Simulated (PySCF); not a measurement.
ClF···NH₃ (SMILES FCl.N)

The calculation's input:

```
{"job": {"kind": "inter", "xc": "wB97M-D3(BJ)", "basis": "def2-TZVPD", "pairs": false}, "charge": 0, "multiplicity": 1, "parts": [{"atoms": "0-1", "charge": 0, "multiplicity": 1}, {"atoms": "2-5", "charge": 0, "multiplicity": 1}]}
Cl     0.864750     0.318628    -0.804740
F      0.100383    -0.421425     0.523508
N      1.854908     1.283193    -2.530136
H      1.183508     1.396633    -3.278343
H      2.207590     2.189195    -2.250593
H      2.620954     0.703112    -2.846370
```

Launched as:

```sh
OMP_NUM_THREADS=1 python cluster_run.py task.json out
```

Geometry: PBE0-D3(BJ)/def2-TZVPD.

Level of theory: wB97M-D3(BJ)/def2-TZVPD, SCF density, gas phase in PySCF 2.14.0.

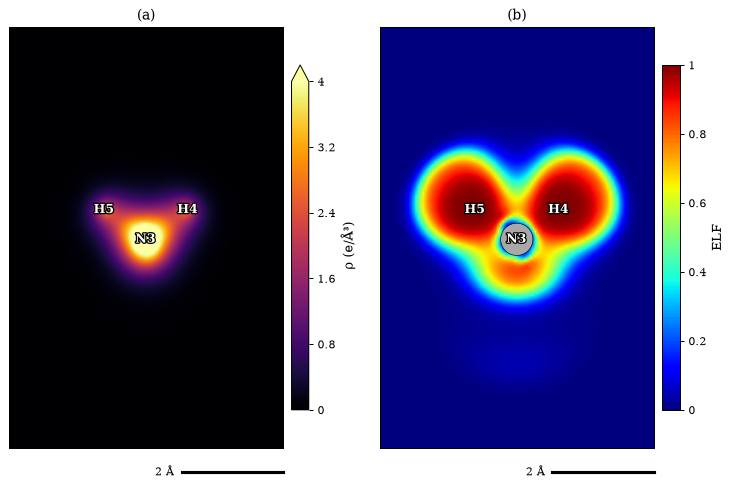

Figure 1. (a) electron density; (b) electron localisation function on the plane of atoms H4, N3 and H5. Grey discs cover the atomic cores in the ELF map.

Interpret the plot.

- The section cuts through N and H sites.
- N–H (1.01 Å): ρ at the midpoint is about 2.9 e/Å³; the ELF climbs to about 1 towards the hydrogen, as it does in any bond to H (a covalent bond by its length).

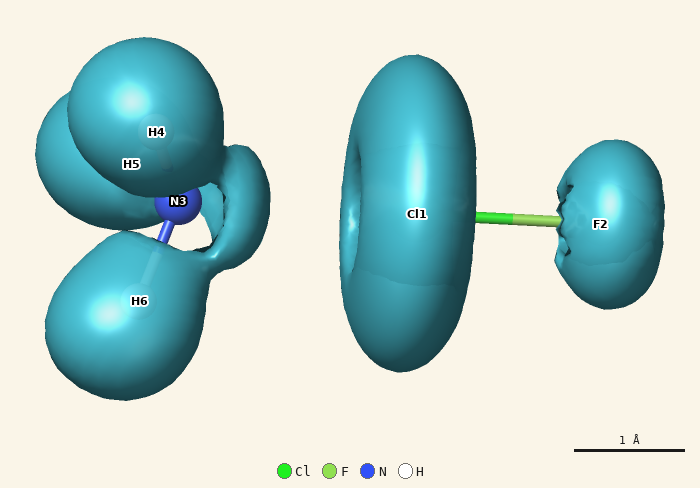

Figure 2. Isosurface of the electron localisation function at 0.8 (cyan), seen at a tilt. Core shells and regions of very low density are left out.

Identify the bonds, lone pairs and shells in this picture.

The ELF exceeds this value in one region wrapped around Cl (its lone pairs, merged into a ring or cap), one region wrapped around F (its lone pairs, merged into a ring or cap) and one joined region spread over several atoms (H, N), in which their bonds and any lone pairs are merged. Profiles from the grid: N3···Cl1 (2.21 Å): the ELF peaks at about 0.95 in the valence shell of N, 0.6 Å from its nucleus, and is about 0.30 at the midpoint. Cl–F (1.70 Å): the ELF peaks at about 0.75 between the atoms, as expected for a covalent bond.

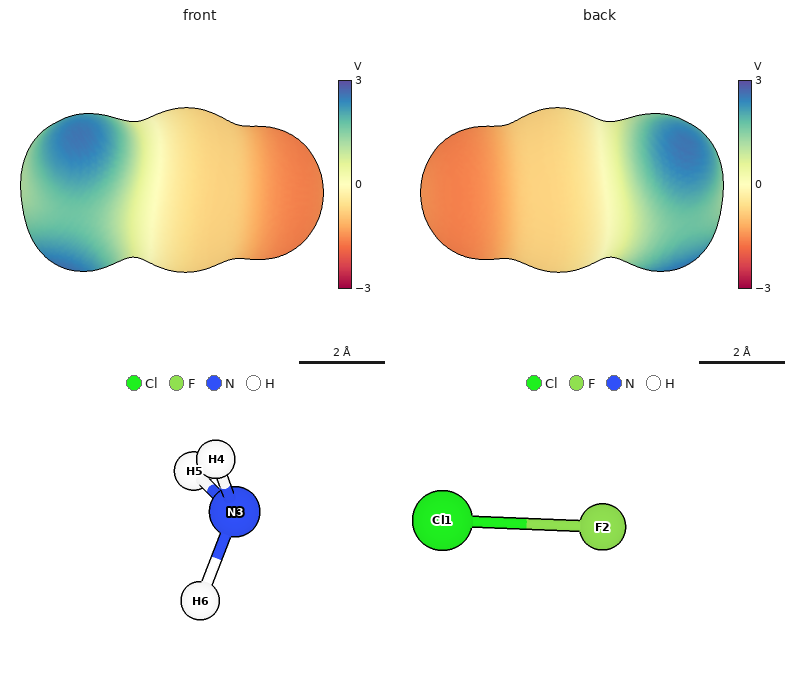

Figure 3. The molecular electrostatic potential painted on the density surface at 0.002 e/bohr³, seen from the front and from behind; red is negative and blue positive. The bare structure is drawn below in the same view.

Where is the surface potential most negative and most positive?

The most negative region (about −1.6 V) lies over F2, the most positive (about +2.6 V) over H4, H5 and H6.

The PySCF run behind this (6 atoms in its input) took 23 s on one thread of Intel Xeon Platinum 8259CL, with a peak memory of 0.65 GiB. The host was shared with other jobs, which can slow a run.
